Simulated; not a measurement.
# Geometry relaxation of CH7NSi

- system: CH7NSi
- method: RKS PBE0/def2-mTZVP

The input holds or restrains some coordinates. It belongs to a series of runs on one base structure; here: pulled along the bonds that form and break, towards end B. Figures and captions count atoms from 1; the log counts them from 0 in places.

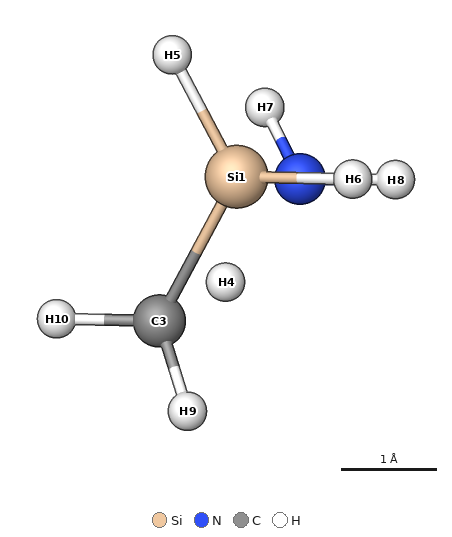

**Figure 1.** The starting structure (ball-and-stick view, seen at a tilt; atoms are numbered from 1 in the order of the input).

## Key numbers

| quantity | value |
| --- | --- |
| outcome | converged under the restraints of the input |
| total energy | −10510.9659 eV |
| mean-field energy | −10510.9659 eV |
| largest force (length of the vector) at the end, held atoms and coordinates included | 0.360 eV/Å |
| hardware | 2 threads of AMD EPYC (Zen 5), 16 GiB of memory available, shared host |
| wall time | 5.3 s (CPU time 9.9 s) |
| peak memory | 0.16 GiB |

## Input
```yaml
crystal:
  periodic: [false, false, false]
  atoms:
    - { symbol: Si, position_ang: [-0.9628, 0.0335, 0.3798] }
    - { symbol: "N", position_ang: [0.9365, 0.9615, 0.2117] }
    - { symbol: C, position_ang: [-0.0195, -1.1794, -0.6453] }
    - { symbol: H, position_ang: [0.976, -0.2251, -0.442] }
    - { symbol: H, position_ang: [-1.9204, 0.9951, -0.163] }
    - { symbol: H, position_ang: [-1.1781, -0.1194, 1.8161] }
    - { symbol: H, position_ang: [0.9347, 1.8102, -0.3428] }
    - { symbol: H, position_ang: [1.4213, 1.1874, 1.0752] }
    - { symbol: H, position_ang: [0.1553, -2.1603, -0.2158] }
    - { symbol: H, position_ang: [-0.3429, -1.3036, -1.6738] }
basis:
  gaussian: { orbitals: def2-mTZVP }
hamiltonian:
  xc: pbe0
relax:
  f_tol: 0.15
  max_steps: 25
  restrain:
    - { distance: [3, 1], at: 1.02, k: 30.0 }
    - { distance: [0, 1], at: 3.12, k: 30.0 }
    - { distance: [3, 2], at: 2.37, k: 30.0 }
```

Launched with:
```bash
dft run input.yaml --threads 2 --pin off --max-ram 3072MiB --backend cpu --events-out ev --progress --plain --runs-dir out
```

## Output
```
The last accepted step is kept in [file] (removed where the run ends without a failure and the disk answers)
Engine: dft, x86_64-unknown-linux-gnu
Functional definition: PBE0
  parameter a = 0.25
  parameter kappa = 0.804
  parameter beta = 0.06672455060314922
  exchange = (1 - a)*pbe_x(kappa = kappa, mu = beta*pi^2/3) + a*exact_x
  correlation = pbe_c(beta = beta)
824 factors; integrals over basis functions are off by at most 6.7e-4 eV
mean field evaluation 1: about -10500.1653 eV, gradient 7.1e1 eV
mean field evaluation 2: about -10475.7316 eV, gradient 1.1e2 eV
mean field evaluation 4: about -10510.7431 eV, gradient 7.9e0 eV
mean field evaluation 8: about -10510.9245 eV, gradient 3.7e-1 eV
mean field evaluation 16: about -10510.9249 eV, gradient 2.4e-5 eV
mean field -10510.92487990 eV, -386.2693647755 hartree, gradient 2.4e-5 eV, S^2 0.000000; 0 other end points of the search recorded, 0 dependent functions left out
the calculation of the forces begins
reference -10510.92491064 eV, -386.2693659053 hartree; 17, 17 occupied and 64, 64 virtual orbitals, 824 factors
relax step   1: F+E_penalty+E_count = -10510.92487990 eV  Δ(F+E_penalty+E_count) = +0.000e0 eV  max|allowed force component| = 3.126e0 eV/Å  E_restraint = 30.96048901 eV  max|allowed force component, restraints' pulls added| = 2.727e1 eV/Å  Δτ_max = 0.0000 Å  (26 SCF iters, accepted)
  distance H 3 - N 1 = 1.3553 Å
  distance Si 0 - N 1 = 2.1206 Å
  distance H 3 - C 2 = 1.3939 Å
these checks for a lower state are left out or cut short: starts, cluster_reference, orbital_swaps, neighbouring_geometries, increment
824 factors; integrals over basis functions are off by at most 8.2e-4 eV
mean field -10510.07785660 eV, -386.2382372432 hartree, gradient 1.0e-5 eV, S^2 0.000000; 0 other end points of the search recorded, 0 dependent functions left out
the calculation of the forces begins
reference -10510.07788717 eV, -386.2382383669 hartree; 17, 17 occupied and 64, 64 virtual orbitals, 824 factors
relax step   2: F+E_penalty+E_count = -10510.07785660 eV  Δ(F+E_penalty+E_count) = +8.470e-1 eV  max|allowed force component| = 3.087e0 eV/Å  E_restraint = 13.41612392 eV  max|allowed force component, restraints' pulls added| = 2.001e1 eV/Å  Δτ_max = 0.1949 Å  (35 SCF iters, accepted)
  distance H 3 - N 1 = 1.2149 Å
  distance Si 0 - N 1 = 2.4450 Å
  distance H 3 - C 2 = 1.7369 Å
these checks for a lower state are left out or cut short: starts, cluster_reference, orbital_swaps, neighbouring_geometries, increment
824 factors; integrals over basis functions are off by at most 8.7e-4 eV
mean field evaluation 32: about -10510.3233 eV, gradient 8.8e-6 eV
mean field -10510.32329626 eV, -386.2472569847 hartree, gradient 8.7e-6 eV, S^2 0.000000; 0 other end points of the search recorded, 0 dependent functions left out
the calculation of the forces begins
reference -10510.32332778 eV, -386.2472581427 hartree; 17, 17 occupied and 64, 64 virtual orbitals, 824 factors
relax step   3: F+E_penalty+E_count = -10510.32329626 eV  Δ(F+E_penalty+E_count) = -2.454e-1 eV  max|allowed force component| = 2.288e0 eV/Å  E_restraint = 3.88048070 eV  max|allowed force component, restraints' pulls added| = 9.997e0 eV/Å  Δτ_max = 0.1949 Å  (34 SCF iters, accepted)
  distance H 3 - N 1 = 1.0531 Å
  distance Si 0 - N 1 = 2.7201 Å
  distance H 3 - C 2 = 2.0575 Å
these checks for a lower state are left out or cut short: starts, cluster_reference, orbital_swaps, neighbouring_geometries, increment
824 factors; integrals over basis functions are off by at most 8.7e-4 eV
mean field -10510.61125261 eV, -386.2578391852 hartree, gradient 2.4e-5 eV, S^2 0.000000; 0 other end points of the search recorded, 0 dependent functions left out
the calculation of the forces begins
reference -10510.61128327 eV, -386.2578403121 hartree; 17, 17 occupied and 64, 64 virtual orbitals, 824 factors
relax step   4: F+E_penalty+E_count = -10510.61125261 eV  Δ(F+E_penalty+E_count) = -2.880e-1 eV  max|allowed force component| = 2.247e0 eV/Å  E_restraint = 0.08253458 eV  max|allowed force component, restraints' pulls added| = 4.172e0 eV/Å  Δτ_max = 0.1946 Å  (29 SCF iters, accepted)
  distance H 3 - N 1 = 0.9772 Å
  distance Si 0 - N 1 = 3.0623 Å
  distance H 3 - C 2 = 2.3515 Å
these checks for a lower state are left out or cut short: starts, cluster_reference, orbital_swaps, neighbouring_geometries, increment
824 factors; integrals over basis functions are off by at most 8.3e-4 eV
mean field -10510.91768487 eV, -386.2691003632 hartree, gradient 7.4e-6 eV, S^2 0.000000; 0 other end points of the search recorded, 0 dependent functions left out
the calculation of the forces begins
reference -10510.91771588 eV, -386.2691015027 hartree; 17, 17 occupied and 64, 64 virtual orbitals, 824 factors
relax step   5: F+E_penalty+E_count = -10510.91768487 eV  Δ(F+E_penalty+E_count) = -3.064e-1 eV  max|allowed force component| = 9.018e-1 eV/Å  E_restraint = 0.01033431 eV  max|allowed force component, restraints' pulls added| = 9.580e-1 eV/Å  Δτ_max = 0.1949 Å  (30 SCF iters, accepted)
  distance H 3 - N 1 = 1.0210 Å
  distance Si 0 - N 1 = 3.1362 Å
  distance H 3 - C 2 = 2.3906 Å
these checks for a lower state are left out or cut short: starts, cluster_reference, orbital_swaps, neighbouring_geometries, increment
824 factors; integrals over basis functions are off by at most 7.9e-4 eV
mean field -10510.95035992 eV, -386.2703011491 hartree, gradient 1.3e-5 eV, S^2 0.000000; 0 other end points of the search recorded, 0 dependent functions left out
the calculation of the forces begins
reference -10510.95039066 eV, -386.2703022786 hartree; 17, 17 occupied and 64, 64 virtual orbitals, 824 factors
relax step   6: F+E_penalty+E_count = -10510.95035992 eV  Δ(F+E_penalty+E_count) = -3.268e-2 eV  max|allowed force component| = 3.629e-1 eV/Å  E_restraint = 0.00398979 eV  max|allowed force component, restraints' pulls added| = 4.208e-1 eV/Å  Δτ_max = 0.2000 Å  (28 SCF iters, accepted)
  distance H 3 - N 1 = 1.0202 Å
  distance Si 0 - N 1 = 3.1248 Å
  distance H 3 - C 2 = 2.3856 Å
these checks for a lower state are left out or cut short: starts, cluster_reference, orbital_swaps, neighbouring_geometries, increment
824 factors; integrals over basis functions are off by at most 7.4e-4 eV
mean field -10510.95723689 eV, -386.2705538730 hartree, gradient 9.1e-6 eV, S^2 0.000000; 0 other end points of the search recorded, 0 dependent functions left out
the calculation of the forces begins
reference -10510.95726758 eV, -386.2705550010 hartree; 17, 17 occupied and 64, 64 virtual orbitals, 824 factors
relax step   7: F+E_penalty+E_count = -10510.95723689 eV  Δ(F+E_penalty+E_count) = -6.877e-3 eV  max|allowed force component| = 3.590e-1 eV/Å  E_restraint = 0.00221694 eV  max|allowed force component, restraints' pulls added| = 2.571e-1 eV/Å  Δτ_max = 0.2000 Å  (28 SCF iters, accepted)
  distance H 3 - N 1 = 1.0168 Å
  distance Si 0 - N 1 = 3.1290 Å
  distance H 3 - C 2 = 2.3775 Å
these checks for a lower state are left out or cut short: starts, cluster_reference, orbital_swaps, neighbouring_geometries, increment
824 factors; integrals over basis functions are off by at most 7.5e-4 eV
mean field evaluation 64: about -10510.9658 eV, gradient 1.5e-1 eV
mean field -10510.96588647 eV, -386.2708717390 hartree, gradient 2.2e-5 eV, S^2 0.000000; 0 other end points of the search recorded, 0 dependent functions left out
the calculation of the forces begins
reference -10510.96591721 eV, -386.2708728689 hartree; 17, 17 occupied and 64, 64 virtual orbitals, 824 factors
relax step   8: F+E_penalty+E_count = -10510.96588647 eV  Δ(F+E_penalty+E_count) = -8.650e-3 eV  max|allowed force component| = 2.817e-1 eV/Å  E_restraint = 0.00222432 eV  max|allowed force component, restraints' pulls added| = 5.391e-2 eV/Å  Δτ_max = 0.0656 Å  (28 SCF iters, accepted)
  distance H 3 - N 1 = 1.0185 Å
  distance Si 0 - N 1 = 3.1268 Å
  distance H 3 - C 2 = 2.3800 Å
```

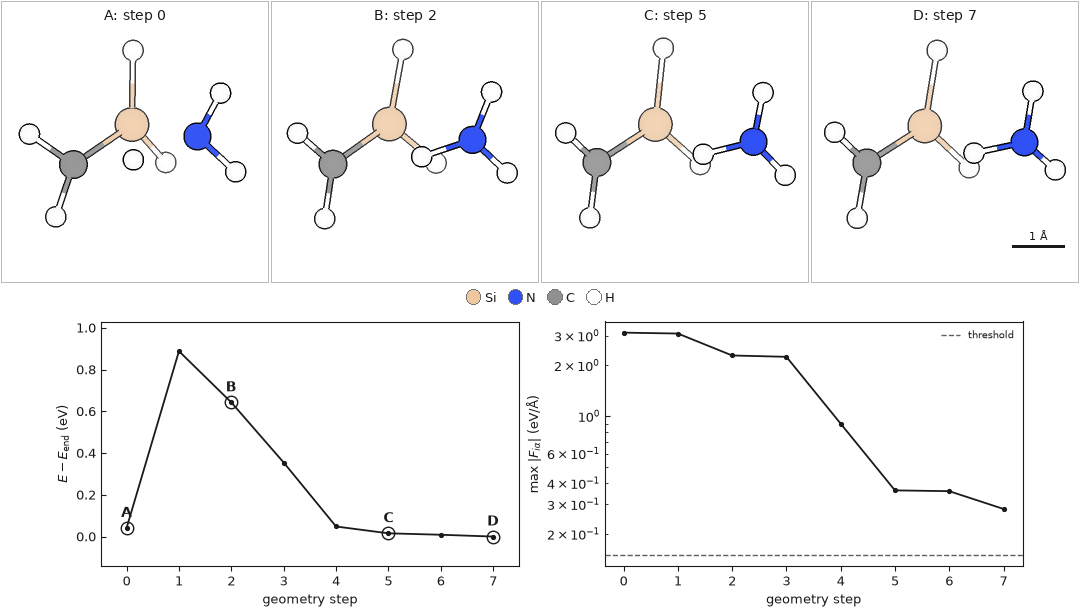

**Figure 2.** Frames of the restrained relaxation (ball-and-stick view, seen at an oblique angle) above the curves, on which the letters mark them (the first geometry is step 0 here and step 1 in the log).

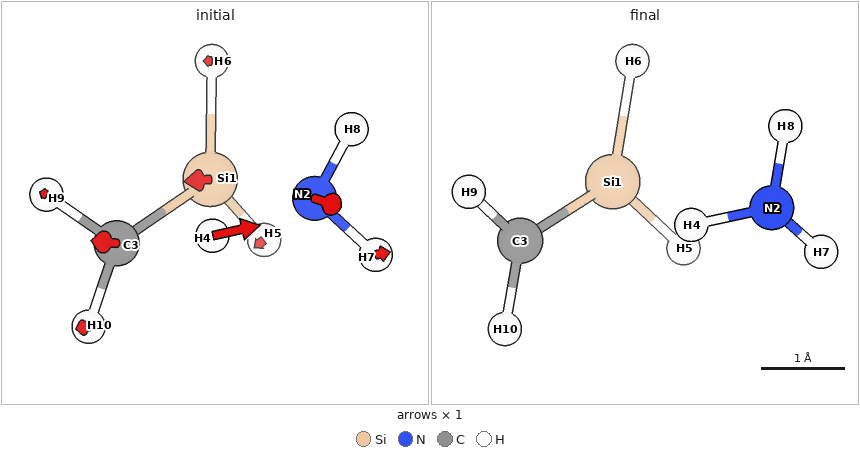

**Figure 3.** Before (left) and after (right) the restrained relaxation, at one scale (ball-and-stick view, seen at an oblique angle). The red arrows give the displacements, at true length. Over 7 geometry steps the energy falls by 0.041 eV. The largest force component goes from 3.1 to 0.28 eV/Å. N2 moves most after the best rigid fit: 0.66 Å. Largest moves by element: N 0.66 Å, H 0.61 Å, C 0.49 Å, Si 0.39 Å. Among the contacts that change: N2–H4 1.355 → 1.018 Å, Si1–C3 1.847 → 1.703 Å, Si1–H5 1.462 → 1.479 Å. New bonds form: N2–H4 (1.36 → 1.02 Å). Among the angles that change: H9–C3–H10 108.6° → 115.2°, Si1–C3–H10 116.7° → 122.6°, Si1–C3–H9 117.1° → 122.1°. (Atoms are counted from 1 in the order of the input.)

```
824 factors; integrals over basis functions are off by at most 7.5e-4 eV
mean field -10510.96588647 eV, -386.2708717390 hartree, gradient 2.2e-5 eV, S^2 0.000000; 1 other end points of the search recorded, 0 dependent functions left out
the calculation of the forces begins
reference -10510.96591721 eV, -386.2708728689 hartree; 17, 17 occupied and 64, 64 virtual orbitals, 824 factors
Total energy: -10510.96591721 eV, -386.2708728689 hartree
Atom 0 at    -1.222916    -0.237169     0.322042 Å, force    -0.185075    -0.069910    -0.039295 eV/Å
Atom 1 at     1.556903     1.177021     0.099025 Å, force     0.168515     0.018047    -0.038366 eV/Å
Atom 2 at    -0.451669    -1.420422    -0.630283 Å, force    -0.187172    -0.232438    -0.015232 eV/Å
Atom 3 at     1.128215     0.314248    -0.231373 Å, force     0.216613     0.281678     0.054736 eV/Å
Atom 4 at    -1.955091     0.900459    -0.275626 Å, force    -0.025240     0.007107     0.015279 eV/Å
Atom 5 at    -1.172179    -0.225020     1.801362 Å, force     0.018263    -0.008256    -0.015693 eV/Å
Atom 6 at     1.052912     1.964728    -0.289598 Å, force    -0.013645    -0.002015    -0.000516 eV/Å
Atom 7 at     1.489124     1.209093     1.108747 Å, force     0.005738     0.011998     0.019991 eV/Å
Atom 8 at     0.091553    -2.249361    -0.191082 Å, force    -0.006111    -0.032136    -0.004055 eV/Å
Atom 9 at    -0.516752    -1.433676    -1.713115 Å, force     0.008114     0.025926     0.023151 eV/Å
Dipole moment:    -0.390281     0.124684     0.199769 e Å
```

## Trajectory as extended XYZ (Å, eV, eV/Å), 8 frames, from step=1 to step=8
```
10
Properties=species:S:1:pos:R:3:forces:R:3 step=1 energy=-10510.92488
Si   -0.9628    0.0335    0.3798    3.1261   0.6361  -0.7802
N     0.9365    0.9615    0.2117   -1.8950   0.5527   1.0013
C    -0.0195   -1.1794   -0.6453    0.0474   0.2290   0.0685
H     0.9760   -0.2251   -0.4420   -0.9199  -1.5823  -0.4593
H    -1.9204    0.9951   -0.1630   -0.3295   0.2241  -0.2462
H    -1.1781   -0.1194    1.8161   -0.0880  -0.1606   0.4537
H     0.9347    1.8102   -0.3428   -0.0091   0.2532  -0.1890
H     1.4213    1.1874    1.0752    0.1419   0.0073   0.2103
H     0.1553   -2.1603   -0.2158    0.0455  -0.1827   0.1643
H    -0.3429   -1.3036   -1.6738   -0.1194   0.0232  -0.2233
10
Properties=species:S:1:pos:R:3:forces:R:3 step=2 energy=-10510.07786
Si   -1.1063   -0.0616    0.3789    3.0872  -1.2717  -1.8260
N     1.0900    0.9936    0.1763   -2.2784  -1.8314  -0.4978
C    -0.1440   -1.2673   -0.6533   -1.1711   1.7344   1.3597
H     1.0950   -0.0772   -0.3978   -0.2368   1.8393   1.2899
H    -1.9324    1.0007   -0.1680   -0.3452   0.4249  -0.2541
H    -1.1837   -0.1235    1.8282   -0.0528  -0.0741   0.5869
H     0.9431    1.8341   -0.3486    0.3473   0.4124  -0.5812
H     1.4379    1.2019    1.0910    0.8424  -0.1787   0.4238
H     0.1539   -2.1861   -0.2121    0.1322  -0.8855   0.3563
H    -0.3532   -1.3148   -1.6945   -0.3250  -0.1695  -0.8575
10
Properties=species:S:1:pos:R:3:forces:R:3 step=3 energy=-10510.32330
Si   -1.2307   -0.1584    0.3696    2.2885  -1.8159  -1.8272
N     1.2129    1.0142    0.1406   -0.7678  -0.2349  -0.2191
C    -0.2637   -1.3356   -0.6517   -2.2452   1.8775   1.8275
H     1.1983    0.0788   -0.3430    0.1558   1.5046   1.0656
H    -1.9348    1.0060   -0.1708   -0.1977   0.2037  -0.2265
H    -1.1832   -0.1238    1.8340   -0.0256  -0.1447   0.3075
H     0.9489    1.8404   -0.3603    0.2027   0.0361  -0.4614
H     1.4530    1.1970    1.0973    0.4796  -0.5214   0.0418
H     0.1575   -2.2019   -0.2051    0.2719  -0.7745   0.2949
H    -0.3581   -1.3169   -1.7105   -0.1623  -0.1305  -0.8031
10
Properties=species:S:1:pos:R:3:forces:R:3 step=4 energy=-10510.61125
Si   -1.3454   -0.2690    0.3498    1.0750  -0.2188  -0.5322
N     1.3922    1.0814    0.1055    0.7811   2.2467   0.4730
C    -0.4259   -1.3914   -0.6286   -0.1502   0.0630   0.1596
H     1.2752    0.1973   -0.2939   -0.4008  -1.1727  -0.2056
H    -1.9320    0.9955   -0.1816   -0.1113  -0.3277  -0.1391
H    -1.1820   -0.1397    1.8274   -0.1499  -0.3541  -0.1519
H     0.9492    1.8544   -0.3676    0.0080  -0.2614   0.0449
H     1.4603    1.1897    1.1042   -0.0897  -0.3427  -0.1547
H     0.1734   -2.2166   -0.1785   -0.6942   0.5987  -0.4095
H    -0.3650   -1.3017   -1.7367   -0.2679  -0.2311   0.9154
10
Properties=species:S:1:pos:R:3:forces:R:3 step=5 energy=-10510.91769
Si   -1.2355   -0.2434    0.3225   -0.0420  -0.0282   0.0339
N     1.5437    1.1942    0.1093    0.2873   0.0174  -0.3127
C    -0.4170   -1.4017   -0.6349   -0.9018   0.5231   0.3093
H     1.2305    0.2809   -0.2228    0.1166   0.4859   0.3147
H    -1.9605    0.9251   -0.2579    0.1272  -0.1813   0.0821
H    -1.2024   -0.2571    1.8165    0.0092   0.0050  -0.2666
H     1.0031    1.9307   -0.3277   -0.0005  -0.0859   0.0885
H     1.5100    1.2711    1.1164   -0.1106  -0.1096  -0.0255
H     0.0310   -2.2668   -0.2256    0.5410  -0.7852   0.5457
H    -0.5029   -1.4331   -1.6956   -0.0263   0.1588  -0.7694
10
Properties=species:S:1:pos:R:3:forces:R:3 step=6 energy=-10510.95036
Si   -1.2216   -0.2339    0.3511   -0.2488  -0.2066  -0.0856
N     1.5655    1.1581    0.1091    0.1947  -0.0211  -0.1392
C    -0.4657   -1.4168   -0.6216   -0.1651   0.0838   0.0532
H     1.1479    0.3016   -0.2552    0.2215   0.3629   0.1685
H    -1.9773    0.9132   -0.2095    0.0388  -0.0713   0.0219
H    -1.2286   -0.3002    1.8342    0.0624   0.0278  -0.0890
H     1.1894    1.9519   -0.3975   -0.0234  -0.0511   0.1167
H     1.3535    1.2438    1.0968   -0.0097   0.0268  -0.0785
H     0.1091   -2.2288   -0.2048    0.0135  -0.2081   0.1484
H    -0.4719   -1.3891   -1.7025   -0.0838   0.0568  -0.1164
10
Properties=species:S:1:pos:R:3:forces:R:3 step=7 energy=-10510.95724
Si   -1.2257   -0.2310    0.2983   -0.1946  -0.0870   0.2750
N     1.5586    1.1815    0.0908    0.1122   0.2414   0.1295
C    -0.4470   -1.4237   -0.6241   -0.1697  -0.3590  -0.2231
H     1.1201    0.3176   -0.2178    0.1953   0.2046   0.0375
H    -1.9892    0.8957   -0.2689    0.0164   0.0906  -0.0830
H    -1.1409   -0.2301    1.7723   -0.0713   0.0165   0.0758
H     1.0314    1.9690   -0.2760    0.0686  -0.1137   0.0279
H     1.5308    1.2197    1.1066    0.0047  -0.0241  -0.1698
H     0.0392   -2.2848   -0.1733    0.0359   0.1212  -0.0517
H    -0.4774   -1.4139   -1.7078    0.0025  -0.0905  -0.0181
10
Properties=species:S:1:pos:R:3:forces:R:3 step=8 energy=-10510.96589
Si   -1.2229   -0.2372    0.3220   -0.1851  -0.0699  -0.0393
N     1.5569    1.1770    0.0990    0.1685   0.0180  -0.0384
C    -0.4517   -1.4204   -0.6303   -0.1872  -0.2324  -0.0152
H     1.1282    0.3142   -0.2314    0.2166   0.2817   0.0547
H    -1.9551    0.9005   -0.2756   -0.0252   0.0071   0.0153
H    -1.1722   -0.2250    1.8014    0.0183  -0.0083  -0.0157
H     1.0529    1.9647   -0.2896   -0.0136  -0.0020  -0.0005
H     1.4891    1.2091    1.1087    0.0057   0.0120   0.0200
H     0.0916   -2.2494   -0.1911   -0.0061  -0.0321  -0.0041
H    -0.5168   -1.4337   -1.7131    0.0081   0.0259   0.0232
```
